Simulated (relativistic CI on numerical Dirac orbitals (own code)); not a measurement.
W⁵⁺: relativistic CI calculation

- system: W⁵⁺.
- method: Dirac-Coulomb-Breit CI, KLI orbitals optimised for each configuration, model QED (radiative potential, 1s self-energy scaled to tabulated hydrogen-like ionisation energies), valence Slater integrals scaled by 0.9, multiplet model of photoemission in the sudden approximation in a parametric crystal field (relativistic CI on numerical Dirac orbitals, in-house)

**Input**
```
atom W  Z=74  charge=5  electrons=69
nucleus A=184  rms_radius_fm=5.3658
hamiltonian dirac-coulomb  breit=on  qed=on  c_scale=1
orbitals kli  potential=per-configuration
slater_scale 0.9
correlation none
mixing on
configurations
  [Xe] 4f14 5d
  [Xe] 4f13 5d
end
photoemission 4f T=80 lorentz=0.17 gauss=0.5
crystal_field D3d 10Dq=53250 Dsigma=-940 Dtau=350
```

The program writes its results to a structured record and prints no log; tables and figures of this report are taken from that record.

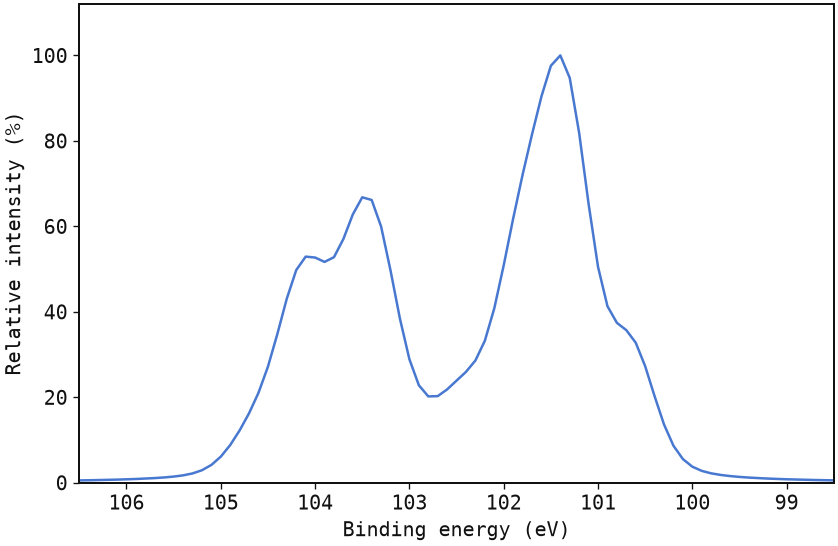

Figure 1. 4f photoemission of W⁵⁺ (tungsten, Z = 74), [Xe] 4f¹⁴ 5d, in a field of D3d symmetry with 10Dq = 53,250, Dσ = −940, Dτ = 350 cm⁻¹. Multiplet model: relativistic Dirac–Coulomb–Breit theory, one configuration a step, Slater integrals scaled by 0.9, 80 K, Voigt broadening (Lorentzian 0.17 eV, Gaussian 0.5 eV full widths), computed with a radial Dirac CI code. The main maxima lie at 101.4 eV (100), 103.5 eV (67) and 104.1 eV (53), heights in % of the largest; the centroid is at 102.4 eV. The ground state has S = 0.50.

**Results in brief**

| quantity | value |
| --- | --- |
| outcome | converged |
| hardware | 1 CPU thread, shared host |

**Notes**

Limits: free-ion energies without screening by ligands, so binding energies differ from solids by tens of eV.
